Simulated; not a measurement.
# Gap against volume in random wurtzite alloy of AlN and GaN (72 atoms)

The cell holds 72 atoms: 27 Al, 36 N and 9 Ga. Its edges and angles: a = 9.479 Å, b = 9.480 Å, c = 10.104 Å, α = 90.0°, β = 90.0°, γ = 120.0°. It derives from AlN (wurtzite) and GaN, repeated 3×3×2. The starting structure: Wurtzite AlN, 3 x 3 x 2 conventional cells, 9 of 36 Al sites given to Ga at random (x = 0.250), lattice by Vegard's rule (a = 3.131 Å, c = 5.033 Å); not relaxed, displaced by a Gaussian of 0.02 Å.

Calculated with an electronic-structure code: Kohn-Sham DFT, PBE, PAW (set soft_2), plane waves; cutoff 420 eV, Γ point, fixed occupations. The relaxed cell was scaled evenly and the atoms were relaxed at each volume. The gap is that between the highest filled and the lowest empty Kohn-Sham level on the run's k-points.

| volume (Å³/atom) | gap (eV) |
| --- | --- |
| 9.8285 | 4.128 |
| 10.265 | ? |
| 10.593 | 3.532 |
| 10.921 | 3.288 |
| 11.248 | 3.055 |
| 11.576 | 2.836 |

Task: Fit a straight line in ln V to the rows given and interpolate to the withheld row.

Worked fit:

A volume deformation potential makes the spacing linear in u = ln(V/V0), with V0 = 10.921 Å³ the relaxed volume; v is the spacing.

```
u = ln(V/V0)  v (eV)
   -0.105359  4.1282
  -0.0304593  3.5316
           0  3.2882
   0.0295590  3.0551
   0.0582685  2.8361
```

With n = 5: mean u = -0.00959827, mean v = 3.36784, Σ(u − ū)² = 0.015837, Σ(u − ū)(v − v̄) = -0.12533. Slope b = -0.12533 / 0.015837 = -7.9137; intercept a = v̄ − b ū = 3.2919.

At the withheld volume u = -0.06188, and v = a + b u.

Prediction at 10.265: 3.782 eV. The run gave 3.778 eV, so the fit is high by 0.0039 eV (0.10 % of the value).

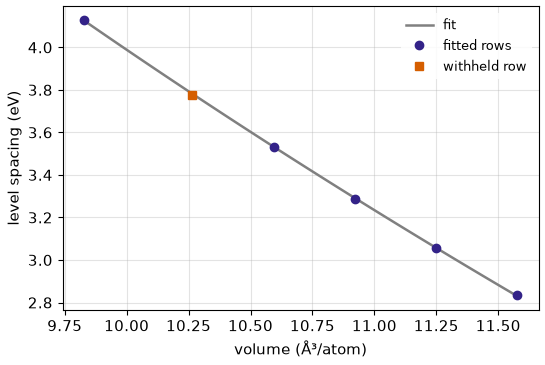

The fit, the rows that it rests on and the withheld row.

The slope, -7.91 eV, says that the spacing narrows on expansion. Among the rows given, the largest miss of the fit is at 11.576, by 0.0053 eV (0.41 % of the range of the table).

Limits: The table spans 16 % in volume, wide for a linear law. Semilocal functionals tend to put gaps under measured ones. Only the Γ point is sampled. The mesh needn't hold the band edges.

Wall times in the study that this comes from, which may hold more runs than are used here (PBE, Al3GaN4, 72 atoms, k-mesh 1×1×1, cutoff 420 eV), all on 4 threads of Arm Neoverse V1, shared host:

| run | runs | wall time |
| --- | --- | --- |
| SCF and DOS | 1 | 9.1 s |
| relaxation of atoms | 5 | 12 to 19 s each |

[Logs are printed without paths, hosts, clocks, repeated set-up lines and the standing remarks that a program may print on its own settings, such as how far it seeks lower states.]

[Hosts, paths, dates, database ids (printed as entryN), source tags and the programs' standing remarks are cut or masked in the printed files.]
